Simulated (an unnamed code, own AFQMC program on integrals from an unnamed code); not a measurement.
# AlP (triplet): quantum Monte Carlo beside coupled cluster at distance Al1–P2 = 2.208 Å, 6-31G, part 2 of 2

unnamed code, Gaussian basis, and an in-house AFQMC program on its integrals; all values are calculated; 6-31G, frozen cores. The steps go on from the part before.

## 14. Phaseless AFQMC, CISD trial on UHF

It reads the integrals that the CCSD(T) run on this determinant wrote.

Run with:

```sh
$ afqmc ham --method phaseless --trial cisd --walkers 200 --populations 1 --least-time 40 --time-step 0.005 --steps-per-block 50 --equilibration-blocks 28 --max-blocks 300 --target-error 0.00034 --factor-cut 1e-05 --start spin_pure --seed 2106 --release-times 0.24,0.51,0.99,1.62,2.4 --release-step 0.03 --release-every 4 --taylor-order 6
```

The program printed:

```text
orbitals 16  electrons 5 3  factors 86 of 278
reference energy -582.53997512 Eh
CCSD correlation -0.08287919 Eh in 15 cycles, weight of the determinant in the CISD state 0.8637
energy of the start -582.621747 Eh
 block  time / (1/Eh)  mean weight  energy / Eh
     1     0.250  0.9992  -582.621690
     2     0.500  1.0000  -582.622282
     3     0.750  1.0001  -582.622718
     4     1.000  1.0004  -582.623167
     5     1.250  1.0001  -582.623027
     6     1.500  1.0003  -582.623925
     7     1.750  1.0001  -582.624611
     8     2.000  1.0001  -582.625758
     9     2.250  1.0003  -582.626002
    10     2.500  0.9999  -582.626445
    13     3.250  1.0000  -582.626014
    17     4.250  0.9997  -582.626142
    21     5.250  0.9992  -582.626229
    25     6.250  0.9998  -582.625975
    29     7.250  0.9998  -582.628578
    33     8.250  1.0000  -582.625551
    37     9.250  1.0005  -582.626350
    41    10.250  0.9999  -582.626692
    45    11.250  1.0001  -582.625616
    49    12.250  1.0000  -582.626029
    53    13.250  1.0013  -582.628492
    57    14.250  1.0008  -582.629276
    61    15.250  1.0002  -582.626617
    65    16.250  0.9997  -582.627279
    69    17.250  1.0002  -582.628438
    73    18.250  1.0005  -582.629346
    77    19.250  0.9998  -582.631420
    81    20.250  1.0013  -582.630251
    85    21.250  1.0002  -582.627250
    89    22.250  0.9999  -582.627275
    93    23.250  0.9998  -582.625045
    97    24.250  0.9992  -582.625560
   101    25.250  0.9999  -582.625915
   105    26.250  1.0003  -582.626422
   109    27.250  1.0001  -582.628492
   113    28.250  1.0005  -582.625000
   117    29.250  1.0001  -582.627795
   121    30.250  1.0003  -582.622582
   125    31.250  1.0001  -582.627394
   129    32.250  1.0000  -582.626701
   133    33.250  1.0007  -582.626176
   137    34.250  1.0003  -582.629176
   141    35.250  1.0000  -582.623468
   145    36.250  0.9996  -582.626558
   149    37.250  0.9998  -582.626940
   153    38.250  1.0014  -582.630528
   157    39.250  1.0007  -582.628981
   161    40.250  0.9999  -582.630023
   165    41.250  0.9996  -582.625157
   169    42.250  1.0003  -582.625627
   173    43.250  1.0001  -582.626002
   177    44.250  0.9995  -582.630654
   181    45.250  0.9998  -582.625341
   185    46.250  1.0003  -582.625986
blocks merged  error / Eh  count
     1  0.000144  160
     2  0.000189  80
     4  0.000236  40
     8  0.000291  20
    16  0.000261  10
released: time / (1/Eh)  energy / Eh  error  mean overlap
  0.24  -582.626957  0.000228  1.0021
  0.51  -582.627180  0.000250  1.0027
  0.99  -582.626975  0.000208  1.0069
  1.62  -582.627084  0.000268  1.0121
  2.40  -582.627342  0.000241  1.0150
energy -582.626912 +/- 0.000291 Eh
```

Energy -15854.0860 ± 0.0079 eV. Caveats: constraint bias not in the error.

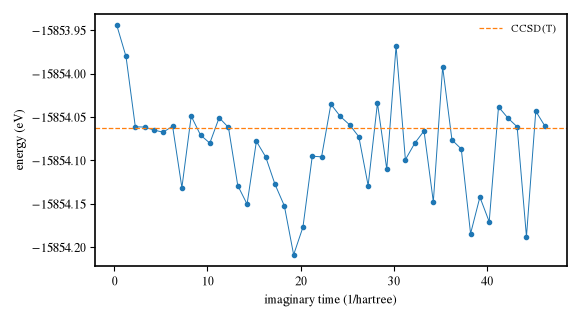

Block energies along the walk.

## 15. Phaseless AFQMC, single-determinant trial on UHF

It reads the integrals that the CCSD(T) run on this determinant wrote.

Run with:

```sh
$ afqmc ham --method phaseless --trial hf --walkers 400 --populations 1 --least-time 40 --time-step 0.005 --steps-per-block 20 --equilibration-blocks 112 --max-blocks 600 --target-error 0.00102 --factor-cut 1e-05 --start spin_pure --seed 213 --taylor-order 6
```

The program printed:

```text
orbitals 16  electrons 5 3  factors 86 of 278
reference energy -582.53997512 Eh
CCSD correlation -0.08287919 Eh in 15 cycles, weight of the determinant in the CISD state 0.8637
energy of the start -582.541157 Eh
 block  time / (1/Eh)  mean weight  energy / Eh
     1     0.100  1.0002  -582.549312
     2     0.200  1.0005  -582.556463
     3     0.300  1.0006  -582.561356
     4     0.400  1.0004  -582.567109
     5     0.500  1.0003  -582.572302
     6     0.600  1.0002  -582.577137
     7     0.700  1.0001  -582.579907
     8     0.800  1.0003  -582.584320
     9     0.900  0.9998  -582.585824
    10     1.000  0.9999  -582.588341
    13     1.300  1.0000  -582.594862
    25     2.500  0.9999  -582.611245
    37     3.700  0.9999  -582.619670
    49     4.900  0.9999  -582.619770
    61     6.100  0.9999  -582.618702
    73     7.300  1.0002  -582.620687
    85     8.500  1.0007  -582.626764
    97     9.700  0.9999  -582.633003
   109    10.900  0.9999  -582.624670
   121    12.100  1.0000  -582.614647
   133    13.300  1.0001  -582.626639
   145    14.500  0.9999  -582.627993
   157    15.700  1.0000  -582.633602
   169    16.900  1.0003  -582.635632
   181    18.100  1.0003  -582.624570
   193    19.300  1.0003  -582.622233
   205    20.500  0.9999  -582.627504
   217    21.700  1.0003  -582.618708
   229    22.900  0.9997  -582.620252
   241    24.100  1.0006  -582.617683
   253    25.300  1.0002  -582.617423
   265    26.500  1.0000  -582.622160
   277    27.700  1.0004  -582.629620
   289    28.900  0.9997  -582.618618
   301    30.100  0.9998  -582.623367
   313    31.300  1.0001  -582.621678
   325    32.500  1.0002  -582.632020
   337    33.700  1.0003  -582.633672
   349    34.900  1.0000  -582.625512
   361    36.100  1.0000  -582.631727
   373    37.300  0.9999  -582.627691
   385    38.500  0.9990  -582.613904
   397    39.700  1.0003  -582.620066
   409    40.900  1.0000  -582.620256
   421    42.100  1.0002  -582.632180
   433    43.300  0.9998  -582.622056
   445    44.500  1.0000  -582.627480
   457    45.700  1.0002  -582.625841
   469    46.900  1.0001  -582.623887
   481    48.100  0.9990  -582.618659
   493    49.300  0.9999  -582.625652
   505    50.500  0.9992  -582.629462
blocks merged  error / Eh  count
     1  0.000263  400
     2  0.000353  200
     4  0.000465  100
     8  0.000568  50
    16  0.000666  25
    32  0.000585  12
energy -582.624575 +/- 0.000666 Eh
```

Energy -15854.0224 ± 0.0181 eV. Caveats: constraint bias not in the error.

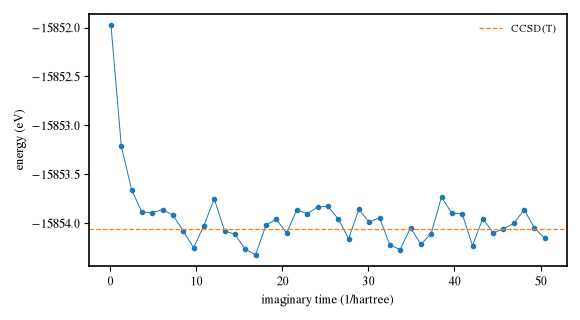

Block energies along the walk.

## 16. Free-projection AFQMC, CISD trial on UHF

It reads the integrals that the CCSD(T) run on this determinant wrote.

Run with:

```sh
$ afqmc ham --method free --trial cisd --walkers 200 --time-step 0.03 --max-blocks 80 --target-error 0.00034 --factor-cut 1e-05 --seed 4754 --times 0,0.3,0.6,1.2,1.8,2.4,3.6,4.8,6 --taylor-order 8
```

The program printed:

```text
orbitals 16  electrons 5 3  factors 86 of 278
reference energy -582.53997512 Eh
CCSD correlation -0.08287919 Eh in 15 cycles, weight of the determinant in the CISD state 0.8637
repeat  energy at the last time / Eh  error
    10  -582.627511  0.000545
    20  -582.627857  0.000360
    30  -582.627531  0.000289
time / (1/Eh)  energy / Eh  error  mean overlap
  0.00  -582.622797  0.000091  1.1585
  0.30  -582.624089  0.000112  1.1603
  0.60  -582.624983  0.000136  1.1587
  1.20  -582.625879  0.000147  1.1660
  1.80  -582.626205  0.000116  1.1722
  2.40  -582.626542  0.000138  1.1777
  3.60  -582.626754  0.000195  1.2040
  4.80  -582.627511  0.000211  1.2128
  6.00  -582.627574  0.000283  1.2235
energy -582.627574 +/- 0.000283 Eh
```

Energy -15854.1040 ± 0.0077 eV. The run doesn't count as converged. Caveats: remainder of the start not in the error; start not forgotten.

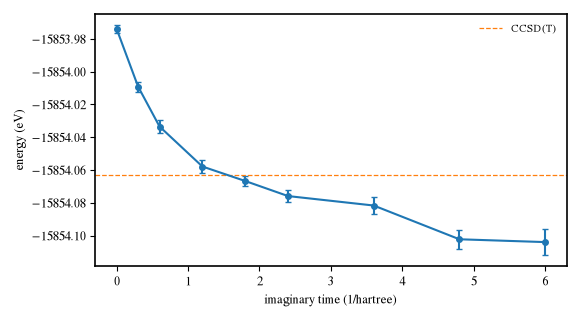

Energy against projection time, with error bars.

## 17. Phaseless AFQMC, first-order trial on UHF (settings varied)

It reads the integrals that the CCSD(T) run on this determinant wrote.

Run with:

```sh
$ afqmc ham --method phaseless --trial mp1 --walkers 80 --populations 1 --least-time 40 --time-step 0.02 --steps-per-block 50 --equilibration-blocks 10 --max-blocks 5 --target-error 0.00068 --factor-cut 1e-05 --start determinant --seed 491 --taylor-order 6
```

The program printed:

```text
orbitals 16  electrons 5 3  factors 86 of 278
reference energy -582.53997512 Eh
CCSD correlation -0.08287919 Eh in 15 cycles, weight of the determinant in the CISD state 0.8637
energy of the start -582.600463 Eh
 block  time / (1/Eh)  mean weight  energy / Eh
     1     1.000  1.0032  -582.609199
     2     2.000  1.0012  -582.615054
     3     3.000  0.9976  -582.618957
     4     4.000  1.0003  -582.621470
     5     5.000  1.0009  -582.625742
     6     6.000  0.9997  -582.624247
     7     7.000  0.9999  -582.622140
     8     8.000  0.9993  -582.619485
     9     9.000  0.9987  -582.622835
    10    10.000  0.9984  -582.628627
    11    11.000  0.9971  -582.632086
    12    12.000  1.0020  -582.627101
    13    13.000  1.0034  -582.624020
    14    14.000  0.9990  -582.623182
    15    15.000  1.0025  -582.623618
no energy: too few blocks
```

No energy. The run doesn't count as converged.

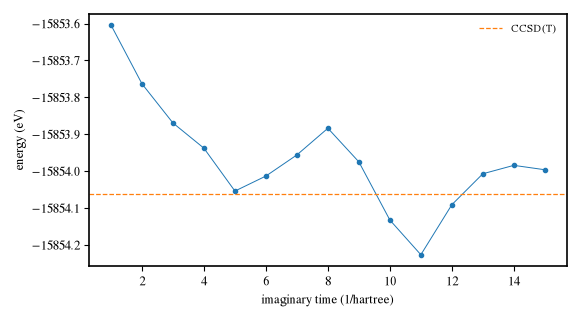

Block energies along the walk.

## 18. AFQMC on the ladder

The full CI on restricted orbitals is not used as the yardstick for these unrestricted rows.

On the UHF determinant, counted from CCSDTQ (a yardstick, not exact):

```
                                                             level  energy (eV)  from CCSDTQ (kJ/mol)  statistical error (kJ/mol)
                                                                HF  -15851.7203                +229.9                                     
                                                               MP2  -15853.3662                 +71.1                                     
                                                              CCSD  -15853.9755                 +12.3                                     
                                                           CCSD(T)  -15854.0630                  +3.9                                     
                                                          CCSDT(Q)  -15854.1063                  -0.3                                     
                                                            CCSDTQ  -15854.1035                   0.0                                     
              Phaseless AFQMC, CISD trial, step 0.005, 200 walkers  -15854.0860                  +1.7                         0.8
Phaseless AFQMC, single-determinant trial, step 0.005, 400 walkers  -15854.0224                  +7.8                         1.7
```

The functionals' totals stand on their own zeros and serve differences with other points: PBE -15873.918 eV; r2SCAN -15880.349 eV; PBE0 -15875.187 eV; B3LYP -15882.837 eV; wB97M-V -15880.768 eV; B2PLYP -15874.339 eV.

## 19. Summary of results

This closing draws on all 2 parts.

```
                                                    quantity              value
                                  CCSD(T) on UHF from CCSDTQ        +3.9 kJ/mol
              Phaseless AFQMC, CISD trial on UHF from CCSDTQ  +1.7 ± 0.8 kJ/mol
Phaseless AFQMC, single-determinant trial on UHF from CCSDTQ  +7.8 ± 1.7 kJ/mol
```

**Reading.** On UHF the phaseless walk with the CISD trial lies +1.7 kJ/mol from CCSDTQ, within three error bars. Error bars are statistical and leave out the constraint, the time step and what remains of the start.
